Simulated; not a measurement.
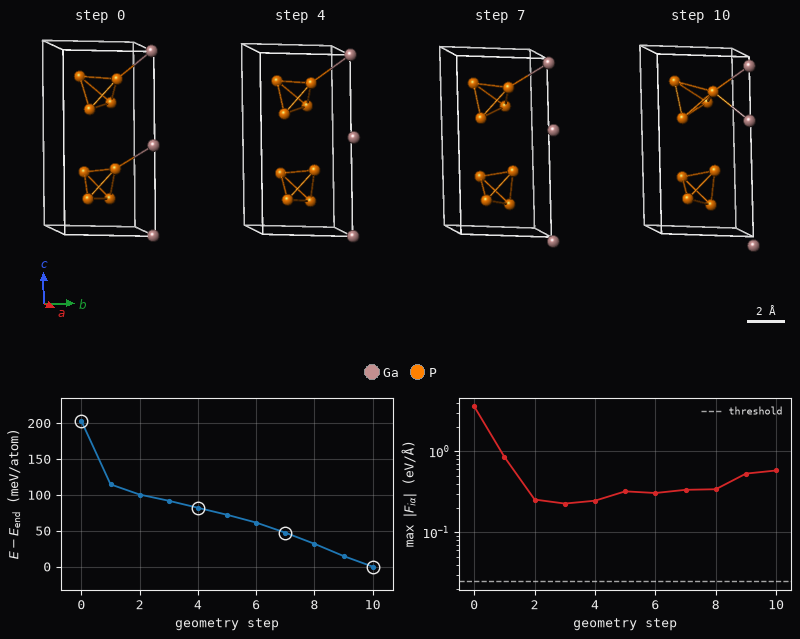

Frames of a relaxation of solid GaP₄ (a generated structure, set up in P1) (coarse preliminary run), marked on the history of the run. The picture is a ball-and-stick view of the cell of the calculation, reduced to other axes, seen slightly off an axis. Lengths and directions refer to the drawn axes.

Level of theory: DFT PBE, scalar-relativistic, plane waves, PAW. Set-up: plane-wave cutoff 420 eV; k-point mesh 4 × 4 × 2; occupations gaussian; smearing width 0.2 eV; no spin polarisation; cell and atoms relaxed; force threshold 0.025 eV/Å; at most 60 steps.

What happens along the run?

The run was cut off at its time limit before the relaxation converged, so the last structure is only a point on the way. The largest move relative to the cell is that of a Ga atom, 1.52 Å along +c. By element the largest moves are Ga 1.52 Å, P 0.64 Å. Cell: a 5.057 → 5.242 Å (+3.7 %), b 5.167 → 5.293 Å (+2.4 %), c 10.171 → 9.913 Å (−2.5 %), α 92.6° → 94.5°, β 92.3° → 90.8°, γ 92.0° → 96.9°. Volume +2.7 %. Near-neighbour distances that change, for instance: Ga–P 4.274 → 2.641 Å, Ga–P 4.036 → 2.818 Å, Ga–P 2.790 → 3.783 Å, Ga–P 3.234 → 2.757 Å. New near contacts form, among them: Ga–P (4.27 → 2.64 Å). Among the angles between lasting bonds that change: Ga–P–P 149.5° → 172.2°, Ga–P–P 144.4° → 124.9°, Ga–P–P 142.4° → 133.3°. The space group stays P1 (No. 1). The energy falls by 203 meV per atom in 10 geometry steps. Largest force component: 3.6 eV/Å at the start, 0.58 eV/Å at the end. Pressure: 4.36 GPa at the start and 0.15 GPa at the end. Cost: 6.5 min on 1 thread of Intel(R) Xeon(R) Processor @ 2.50GHz (Skylake/Cascade Lake), with other jobs on the host, peak memory 0.53 GiB. From step 0 to 4: a Ga atom moves most (0.61 Å), volume −1.7 %, energy −121 meV per atom. From step 4 to 7: a Ga atom moves most (0.54 Å), volume −0.4 %, energy −34.7 meV per atom. From step 7 to 10: a Ga atom moves most (0.58 Å), volume +4.9 %, energy −47.4 meV per atom.

```json
{"step": "0", "E − E(0), meV/atom": "0.00", "largest force component, eV/Å": "3.5945", "pressure, GPa": "4.36", "volume, Å³/atom": "26.511"}
{"step": "1", "E − E(0), meV/atom": "-88.27", "largest force component, eV/Å": "0.8554", "pressure, GPa": "0.75", "volume, Å³/atom": "26.729"}
{"step": "2", "E − E(0), meV/atom": "-102.49", "largest force component, eV/Å": "0.2550", "pressure, GPa": "0.05", "volume, Å³/atom": "26.644"}
{"step": "3", "E − E(0), meV/atom": "-111.13", "largest force component, eV/Å": "0.2275", "pressure, GPa": "-0.16", "volume, Å³/atom": "26.348"}
{"step": "4", "E − E(0), meV/atom": "-120.91", "largest force component, eV/Å": "0.2468", "pressure, GPa": "-0.13", "volume, Å³/atom": "26.057"}
{"step": "5", "E − E(0), meV/atom": "-130.68", "largest force component, eV/Å": "0.3220", "pressure, GPa": "0.00", "volume, Å³/atom": "25.798"}
{"step": "6", "E − E(0), meV/atom": "-141.53", "largest force component, eV/Å": "0.3072", "pressure, GPa": "0.24", "volume, Å³/atom": "25.741"}
{"step": "7", "E − E(0), meV/atom": "-155.61", "largest force component, eV/Å": "0.3363", "pressure, GPa": "0.34", "volume, Å³/atom": "25.954"}
{"step": "8", "E − E(0), meV/atom": "-171.12", "largest force component, eV/Å": "0.3418", "pressure, GPa": "0.25", "volume, Å³/atom": "26.351"}
{"step": "9", "E − E(0), meV/atom": "-188.19", "largest force component, eV/Å": "0.5332", "pressure, GPa": "0.17", "volume, Å³/atom": "26.770"}
{"step": "10", "E − E(0), meV/atom": "-202.99", "largest force component, eV/Å": "0.5828", "pressure, GPa": "0.15", "volume, Å³/atom": "27.213"}
```

Limits of the set-up: without a dispersion correction the spacing of layers or molecules that only dispersion holds together is unreliable.
